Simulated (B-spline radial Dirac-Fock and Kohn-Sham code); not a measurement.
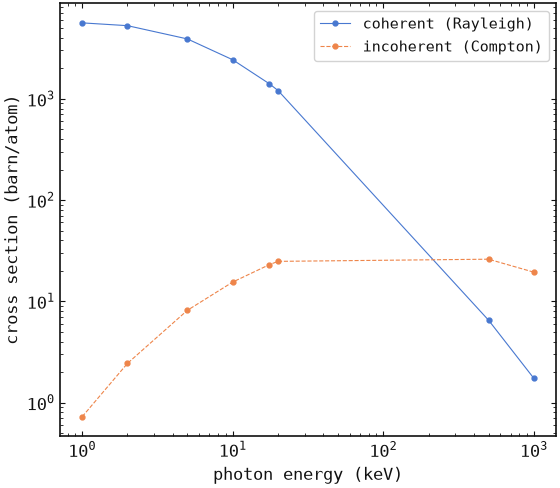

**Figure.** Coherent and incoherent photon scattering cross sections against photon energy, computed at the marked points and joined by straight lines. It refers to the ion Bk⁴⁺ ([Rn] 5f7), inside a Watson sphere of charge −4 and radius 2.4 Å that stands in for a crystal. Method: Thomson × f² and Klein–Nishina × S on Dirac–Fock densities, without anomalous dispersion (computed with a B-spline radial code).

Coherent scattering falls from 5620 b at 1.00 keV to 1.73 b at 1.00 MeV. Incoherent scattering is largest at 500 keV among the points computed (26.0 b), and it overtakes the coherent part between 20.0 keV and 500 keV.
